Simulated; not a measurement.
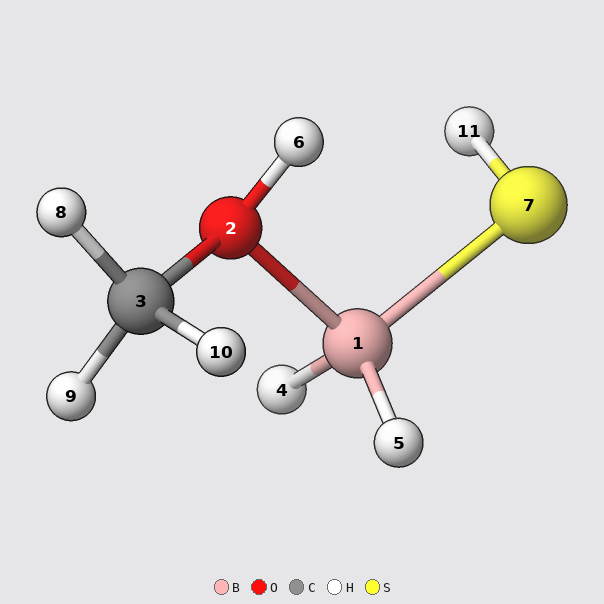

The computed structure is the end point of a PBE0-D4/def2-TZVP optimisation.

Give these bond angles: O2–B1–H4, O2–B1–H5, O2–B1–S7, H4–B1–S7, H5–B1–S7, B1–O2–C3, B1–O2–H6, C3–O2–H6, O2–C3–H8, O2–C3–H9, O2–C3–H10, B1–S7–H11.

```
    angle  degrees
 O2–B1–H4    104.1
 O2–B1–H5    104.4
 O2–B1–S7    103.0
 H4–B1–S7    116.9
 H5–B1–S7    109.6
 B1–O2–C3    117.2
 B1–O2–H6    102.7
 C3–O2–H6    112.4
 O2–C3–H8    109.0
 O2–C3–H9    106.3
O2–C3–H10    110.5
B1–S7–H11     99.0
```

Run time: the PBE0-D4/def2-TZVP run behind this (11 atoms in its input) took 40 s on 4 threads of Arm Neoverse V1. The host was shared, so the time is rough. The program was a development build.
